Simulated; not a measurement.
# CsPbCl3 (model cell, started as cubic perovskite with Pb in the octahedra): following an unstable mode, part 2 of 3

Which phase does CsPbCl3 (model cell, started as cubic perovskite with Pb in the octahedra) fall into along its unstable mode, and how much energy does it gain?

DFT PBE, scalar-relativistic, plane waves, PAW; PAW set soft_1.

So far, highest frequency on the path or at a solved wavevector (cm⁻¹): step 2 (phonons on a q mesh) 248. Also lowest frequency on the path (cm⁻¹): step 2 -43.7.

## 6. Relaxing from the distorted cell

Starting from the lowest point found, all atoms and the cell are let go, so that strain and other modes of the same symmetry can join in.

File input.yaml:

```yaml
crystal:
  lattice:
    - [5.7354216158, 5.7354216158, 0.0]
    - [5.7354216158, 0.0, 5.7354216158]
    - [5.7354216158, 0.0, -5.7354216158]
  atoms:
    - { symbol: Cs, position: [0.0, 0.0, 0.0] }
    - { symbol: Cs, position: [0.0, 0.5, 0.5] }
    - { symbol: Pb, position: [0.5, 0.25, 0.75] }
    - { symbol: Pb, position: [0.5, 0.75, 0.25] }
    - { symbol: Cl, position: [0.5739726034, -0.0739726034, -0.0739726034] }
    - { symbol: Cl, position: [0.4260273966, 0.5739726034, 0.5739726034] }
    - { symbol: Cl, position: [0.0, 0.4630136983, 0.0369863017] }
    - { symbol: Cl, position: [0.0, 0.0369863017, 0.4630136983] }
    - { symbol: Cl, position: [0.5, 0.0369863017, 0.4630136983] }
    - { symbol: Cl, position: [0.5, 0.4630136983, 0.0369863017] }
kpoints:
  mp_grid: { grid: [6, 6, 6] }
hamiltonian:
  xc: pbe
  pseudopotentials: { kind: paw, paw: { folder: soft_1 } }
scf:
  occupations: { method: fixed }
output:
  forces: true
  stress: true
  eigenvalues: true
  write_density: true
  write_potential: true
  elf: true
  volumetric_format: npy
relax:
  adjacent_minimum: "off"
  f_tol: 0.002
  max_steps: 120
  cell: { stress_tol: 0.03 }
```

Run with:

```
$ dft run input.yaml --threads 8 --pin off --max-ram 16384MiB --backend cpu --events-out ev --progress --plain --runs-dir out
```

Numbers of over 12 decimals in the logs are rounded to 6 here.

Log:

```text
[...]
Crystal: 10 atoms, lattice volume = 377.334 Å³
Basis set: ecut = 420 eV, 7391 PW (Γ), exchange–correlation on 120×120×120 points (8 copies of the dense FFT grid, shifted against one another)
Bands: 54, of which v1, the nominal top of the filled ones, is band 44 counted from 1 (43 counted from 0)
Symmetry: 8 space group operations
[...]
k-points: 46 of 216
[...]
SCF iter   1: F=—  HF=-41654.186130 eV  |F-HF|=—  |Δ(HF+E_count)|=         —  Δρ=2.28e-2  dr2=4.75e0  ethr=3.10e-3  ⟨swp⟩=6.2  Hψ=9629  notcnv=0  defer=311
[...]
SCF iter   8: F=-41651.893923 eV  HF=-41651.893923 eV  |F-HF|=1.39e-8  |Δ(HF+E_count)|=   6.55e-7  Δρ=2.09e-6  dr2=2.26e-8  ethr=1.14e-10  ⟨swp⟩=24.4  Hψ=26353  notcnv=0
SCF 1 converged in 8 iterations: F = -41651.893923 eV  dr2 = 2.26e-8
[...]
relax step   1: F+E_penalty+E_count = -41651.89392278 eV  Δ(F+E_penalty+E_count) = +0.000e0 eV  max|allowed force component| = 6.867e-2 eV/Å  Δτ_max = 0.0000 Å  P = -0.374 GPa  Ω = 377.334 Å³  (8 SCF iters, dr2 threshold 1.00e-7 eV, accepted)
Crystal: 10 atoms, lattice volume = 373.124 Å³
Basis set: ecut = 420 eV, 7359 PW (Γ), exchange–correlation on 120×120×120 points (8 copies of the dense FFT grid, shifted against one another)
[...]
iter 1 solved again at ethr=2.63e-6 eV; its pass at ethr=3.10e-3 eV (dr2=2.32e-3 eV) is discarded
[...]
SCF iter   5: F=-41651.908613 eV  HF=-41651.908613 eV  |F-HF|=1.71e-7  |Δ(HF+E_count)|=   6.81e-7  Δρ=5.94e-6  dr2=1.46e-7  ethr=1.13e-9  ⟨swp⟩=21.5  Hψ=25840  notcnv=0
SCF 2 converged in 5 iterations: F = -41651.908613 eV  dr2 = 1.46e-7
relax step   2: F+E_penalty+E_count = -41651.90861267 eV  Δ(F+E_penalty+E_count) = -1.469e-2 eV  max|allowed force component| = 5.101e-2 eV/Å  Δτ_max = 0.0166 Å  P = -0.151 GPa  Ω = 373.124 Å³  energy of the carried Pulay correction = +1.904e-4 eV  (5 SCF iters, dr2 threshold 9.90e-7 eV, accepted)
Crystal: 10 atoms, lattice volume = 369.634 Å³
Basis set: ecut = 420 eV, 7271 PW (Γ), exchange–correlation on 120×120×120 points (8 copies of the dense FFT grid, shifted against one another)
[...]
SCF iter   7: F=-41651.918486 eV  HF=-41651.918486 eV  |F-HF|=1.05e-8  |Δ(HF+E_count)|=   3.39e-8  Δρ=1.02e-6  dr2=5.48e-9  ethr=2.42e-10  ⟨swp⟩=10.5  Hψ=16999  notcnv=0
SCF 3 converged in 7 iterations: F = -41651.918486 eV  dr2 = 5.48e-9
[...]
relax step   3: F+E_penalty+E_count = -41651.91848558 eV  Δ(F+E_penalty+E_count) = -9.873e-3 eV  max|allowed force component| = 1.683e-2 eV/Å  Δτ_max = 0.0551 Å  P = +0.025 GPa  Ω = 369.634 Å³  energy of the carried Pulay correction = +3.509e-4 eV  (7 SCF iters, dr2 threshold 2.13e-7 eV, accepted)
[...]
relax step   4: F+E_penalty+E_count = -41651.92026623 eV  Δ(F+E_penalty+E_count) = -1.781e-3 eV  max|allowed force component| = 7.905e-3 eV/Å  Δτ_max = 0.0476 Å  P = +0.028 GPa  Ω = 368.674 Å³  energy of the carried Pulay correction = +3.955e-4 eV  (6 SCF iters, dr2 threshold 1.77e-8 eV, accepted)
[...]
relax step   5: F+E_penalty+E_count = -41651.92049921 eV  Δ(F+E_penalty+E_count) = -2.330e-4 eV  max|allowed force component| = 8.852e-4 eV/Å  Δτ_max = 0.0108 Å  P = +0.001 GPa  Ω = 369.215 Å³  energy of the carried Pulay correction = +3.703e-4 eV  (6 SCF iters, dr2 threshold 7.77e-9 eV, accepted)
[...]
relax step   6: F+E_penalty+E_count = -41651.92050067 eV  Δ(F+E_penalty+E_count) = -1.463e-6 eV  max|allowed force component| = 5.448e-4 eV/Å  Δτ_max = 0.0015 Å  P = +0.000 GPa  Ω = 369.259 Å³  energy of the carried Pulay correction = +3.683e-4 eV  (7 SCF iters, accepted)
Basis set: ecut = 420 eV, 7255 PW (Γ), exchange–correlation on 108×108×108 points (8 copies of the dense FFT grid, shifted against one another)
[...]
SCF iter   4: F=-41651.920150 eV  HF=-41651.920150 eV  |F-HF|=4.37e-11  |Δ(HF+E_count)|=   1.74e-8  Δρ=7.12e-8  dr2=1.17e-11  ethr=1.00e-12  ⟨swp⟩=20.2  Hψ=23239  notcnv=0
SCF 7 converged in 4 iterations: F = -41651.920150 eV  dr2 = 1.17e-11
relax step   7: F+E_penalty+E_count = -41651.92015038 eV  Δ(F+E_penalty+E_count) = +3.503e-4 eV  max|allowed force component| = 5.428e-4 eV/Å  Δτ_max = 0.0000 Å  P = +0.000 GPa  Ω = 369.259 Å³  stress off target by 2.31e-3 GPa  SCF on the basis re-selected at this cell (its energy is not comparable with the rows above)  (4 SCF iters)
basis re-selected at this cell: Δ(F+E_penalty+E_count) = +3.503e-4 eV, ΔP = -0.000 GPa vs the last step (what re-selecting the basis moved, of the pressure what is left beyond the Pulay correction that the steps carried, after the strain that the cell walked since its last selection, with what the two solves' SCF thresholds leave and, on support functions, any second-order correction that the steps lacked; it is no measure of the basis error at this ecutwfc). The dense FFT grid was sized anew with the basis: this SCF ran on 54×54×54 points, the steps before it on 60×60×60, so part of this shift can come from that change (see relax.cell in the input reference). [rest of the remark cut]
SCF converged after 4 iterations
Free energy (F): -41651.920150 eV
[...]
Internal energy: -41651.920150 eV  (E = F + TS)
E sigma→0 (E₀):  -41651.920150 eV
Fermi energy:    2.981629 eV
[...]
--- Forces (eV/Å), atoms counted from 1 ---
  atom   1  Cs    -0.00000094     0.00000094     0.00000000
  atom   2  Cs     0.00000094    -0.00000094     0.00000000
  atom   3  Pb     0.00000000     0.00000000     0.00000000
  atom   4  Pb     0.00000000     0.00000000    -0.00000000
  atom   5  Cl     0.00054275    -0.00054275     0.00000000
  atom   6  Cl    -0.00054275     0.00054275     0.00000000
  atom   7  Cl     0.00000000     0.00000000    -0.00042184
  atom   8  Cl     0.00000000     0.00000000     0.00042184
  atom   9  Cl    -0.00000000     0.00000000     0.00042184
  atom  10  Cl     0.00000000    -0.00000000    -0.00042184
  max |Σ_I F_I| component: 1.08e-19 eV/Å
--- Stress (GPa, compression-positive) ---
        0.000782       0.001529       0.000000
        0.001529       0.000782       0.000000
        0.000000       0.000000      -0.001328
  P = ⅓ Tr σ = 0.0001 GPa (0.001 kbar)
--- Band table (eV; the first three rows and the last of 46) ---
  k-point 0: bands = [... 40 lower, 1.3980, 1.4136, 1.4676, 2.9816, 5.4969, 5.4993, 5.5688, 7.2341, ... 6 higher]
  k-point 1: bands = [... 40 lower, 1.3877, 1.3969, 1.4763, 2.6797, 5.7102, 5.7553, 5.8395, 7.4075, ... 6 higher]
  k-point 2: bands = [... 40 lower, 1.3455, 1.3626, 1.4797, 2.0667, 6.2684, 6.3213, 6.5157, 7.6823, ... 6 higher]
  k-point 45: bands = [... 40 lower, 1.2291, 1.3531, 1.8424, 2.0986, 5.9714, 6.1298, 6.6064, 7.7565, ... 6 higher]
--- Relaxed structure (6 steps of the walk, 6 accepted, 1 SCFs on fresh bases) ---
  F+E_penalty+E_count = -41651.92015038 eV   max|allowed force component| = 5.428e-4 eV/Å   (the final SCF, on the basis selected at the relaxed cell)
  cell:  # Å, volume = 369.2588 Å³
    - [5.671860, 5.671860, 0.0]
    - [5.712029, -0.040168, 5.659024]
    - [5.712029, -0.040168, -5.659024]
  atoms:
    - { symbol: Cs, position: [-0.010918, 0.010918, 0.010918] }
    - { symbol: Cs, position: [0.010918, 0.489082, 0.489082] }
    - { symbol: Pb, position: [0.500000, 0.25, 0.75] }
    - { symbol: Pb, position: [0.500000, 0.75, 0.25] }
    - { symbol: Cl, position: [0.577339, -0.077339, -0.077339] }
    - { symbol: Cl, position: [0.422661, 0.577339, 0.577339] }
    - { symbol: Cl, position: [-4.336808689942018e-19, 0.457451, 0.042549] }
    - { symbol: Cl, position: [-4.336808689942018e-19, 0.042549, 0.457451] }
    - { symbol: Cl, position: [0.500000, 0.042549, 0.457451] }
    - { symbol: Cl, position: [0.500000, 0.457451, 0.042549] }
```

It took 71 s on 8 threads of Arm Neoverse V1, shared host; peak memory 1.7 GiB.

Relaxation path:

```tsv
step	energy less that of the first step (eV)	largest force component (eV/Å)	pressure (GPa)	volume (Å³)
1	0.0000	0.0687	-0.37	377.33
2	-0.0147	0.0510	-0.15	373.12
3	-0.0246	0.0168	0.02	369.63
4	-0.0263	0.0079	0.03	368.67
5	-0.0266	0.0009	0.00	369.22
6	-0.0266	0.0005	0.00	369.26
7*	-0.0262	0.0005	0.00	369.26
```

Relaxation steps marked * repeat the geometry before them on a plane-wave basis chosen anew for their cell, so energy and pressure can jump there.

Forces are held to the 8 operations that the run works with; a distortion that breaks them can't arise in this run.

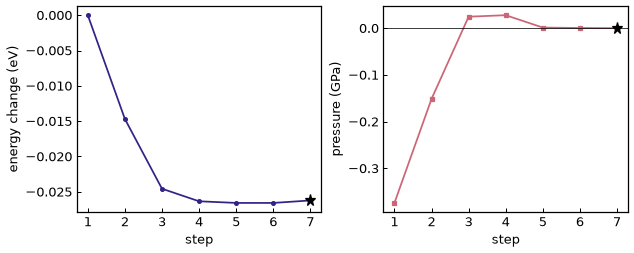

Energy and pressure along the relaxation. Stars mark steps on a basis chosen anew.

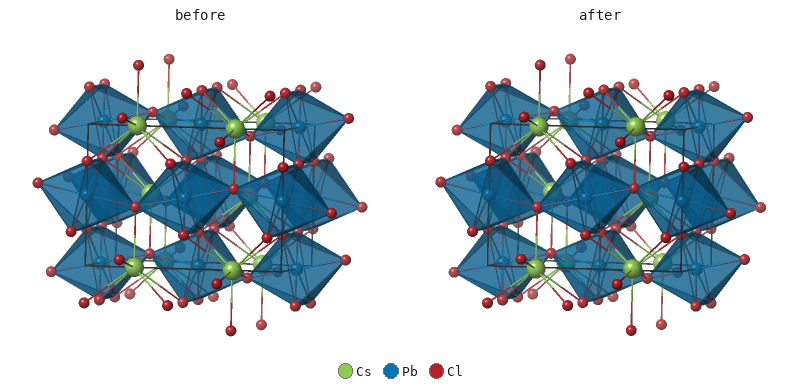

Before and after, at one scale.

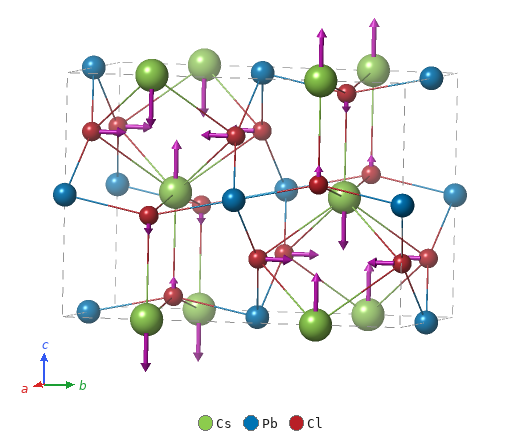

Displacements in the relaxation, exaggerated, measured against the changing cell; the longest in the cell stands for 0.09 Å. Some periodic images of atoms are drawn too.

```tsv
conventional cell, symmetrised	before	after	change
a (Å)	8.111	8.021	-1.1 %
b (Å)	11.471	11.318	-1.3 %
c (Å)	8.111	8.135	+0.3 %
volume (Å³/atom)	37.73	36.93	-2.1 %
```

The atoms that moved most (Å, as changes of fractional coordinates times the final cell):

```tsv
atom	dx	dy	dz	length
Cs1	0.063	-0.063	0.000	0.089
Cs2	-0.063	0.063	0.000	0.089
Cl8	0.000	0.000	0.063	0.063
Cl9	0.000	0.000	0.063	0.063
Cl7	0.000	0.000	-0.063	0.063
Cl10	0.000	0.000	-0.063	0.063
Cl5	-0.019	0.019	0.000	0.027
Cl6	0.019	-0.019	0.000	0.027
```

This step gave:

```
pressure          : 7.87e-5 GPa
gap on the k-mesh : 2.515 eV
volume per atom   : 36.93 Å³
```

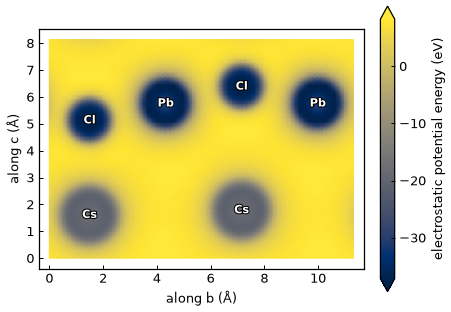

Electrostatic potential energy in the bc plane of the conventional cell at fractional x = 0.000, with atoms of Cs and Pb and Cl within 0.2 Å of it. With pseudopotentials it is smooth inside the atoms' cores, unlike the true potential. The map starts off the cell's origin, so that atoms lie inside it.

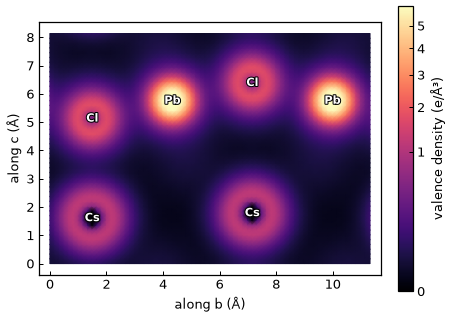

Valence density in the bc plane of the conventional cell at fractional x = 0.000, with atoms of Cs and Pb and Cl within 0.2 Å of it. It is the smooth field of the valence electrons, not physical close to the nuclei. The map starts off the cell's origin, so that atoms lie inside it. The colour scale is stretched toward low values.

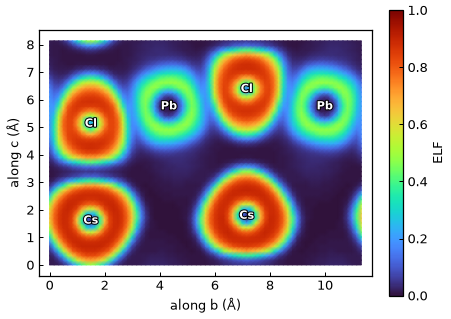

ELF in the bc plane of the conventional cell at fractional x = 0.000, with atoms of Cs and Pb and Cl within 0.2 Å of it. It is the smooth field of the valence electrons, not physical close to the nuclei. The map starts off the cell's origin, so that atoms lie inside it.

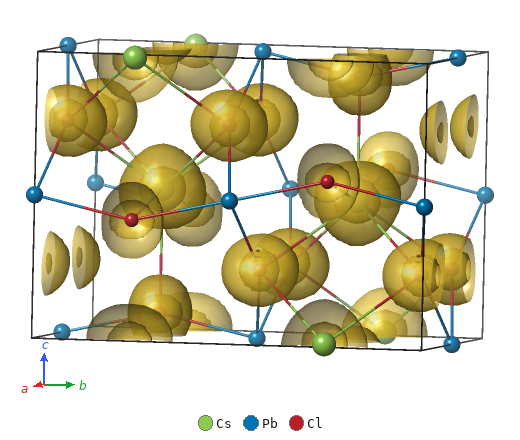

Surface of ELF = 0.82.

The distorted start has space group Imma; the relaxation ends in Imma.

## 7. The new phase in its own primitive cell

The relaxed structure is symmetrised, reduced to its primitive cell and relaxed tightly, as its phonons need.

File input.yaml:

```yaml
crystal:
  lattice:
    - [-4.0106109205, 5.6590237509, 4.0674177153]
    - [4.0106109205, -5.6590237509, 4.0674177153]
    - [4.0106109205, 5.6590237509, -4.0674177153]
  atoms:
    - { symbol: Cs, position: [0.7609181612, 0.0109181612, 0.75] }
    - { symbol: Cs, position: [0.2390818388, 0.9890818388, 0.25] }
    - { symbol: Pb, position: [0.0, 0.5, 0.5] }
    - { symbol: Pb, position: [0.5, 0.5, 0.0] }
    - { symbol: Cl, position: [0.6726612452, 0.4226612452, 0.25] }
    - { symbol: Cl, position: [0.3273387548, 0.5773387548, 0.75] }
    - { symbol: Cl, position: [0.2074512957, 0.5, 0.2074512957] }
    - { symbol: Cl, position: [0.7925487043, 0.5, 0.7925487043] }
    - { symbol: Cl, position: [0.7925487043, 0.0, 0.2925487043] }
    - { symbol: Cl, position: [0.2074512957, 0.0, 0.7074512957] }
kpoints:
  mp_grid: { grid: [6, 6, 6] }
hamiltonian:
  xc: pbe
  pseudopotentials: { kind: paw, paw: { folder: soft_1 } }
scf:
  occupations: { method: fixed }
output:
  forces: true
  stress: true
  eigenvalues: true
relax:
  adjacent_minimum: "off"
  f_tol: 0.001
  max_steps: 60
  cell: { stress_tol: 0.01 }
```

Log:

```text
[...]
Crystal: 10 atoms, lattice volume = 369.259 Å³
Basis set: ecut = 420 eV, 7255 PW (Γ), exchange–correlation on 108×108×108 points (8 copies of the dense FFT grid, shifted against one another)
Bands: 54, of which v1, the nominal top of the filled ones, is band 44 counted from 1 (43 counted from 0)
Symmetry: 8 space group operations
[...]
k-points: 46 of 216
[...]
- { symbol: Pb, position: [0.0, 0.5, 0.5] }
    - { symbol: Pb, position: [0.500000, 0.500000, 0.0] }
    - { symbol: Cl, position: [0.6726612452, 0.4226612452, 0.25] }
    - { symbol: Cl, position: [0.327339, 0.5773387548, 0.75] }
    - { symbol: Cl, position: [0.207451, 0.5, 0.207451] }
    - { symbol: Cl, position: [0.792549, 0.5, 0.792549] }
    - { symbol: Cl, position: [0.7925487043, -2.7755575615628914e-17, 0.2925487043] }
    - { symbol: Cl, position: [0.207451, 2.7755575615628914e-17, 0.707451] }
[key lines of the parts left out:]
SCF converged after 6 iterations
Free energy (F): -41651.920150 eV
Fermi energy:    2.981630 eV
P = ⅓ Tr σ = 0.0001 GPa (0.001 kbar)
```

Wall time 20 s (8 threads); peak memory 1.6 GiB; 2.7 min of CPU time.

Little changed from the start: no atom moved by 0.005 Å and no cell edge by 0.1 %.

This step gave:

```yaml
pressure: 7.91e-5 GPa
direct_gap_on_mesh: 2.515 eV
```

The largest force component left is 0.77 meV/Å and the pressure is 0.000 GPa, within the tolerances set. The cell now holds 36.93 Å³/atom.

[end of part 2 of 3]

[Logs are printed without paths, hosts, clocks, repeated set-up lines and the standing remarks that a program may print on its own settings, such as how far it seeks lower states.]

[Hosts, paths, dates, database ids (printed as entryN), source tags and the programs' standing remarks are cut or masked in the printed files.]
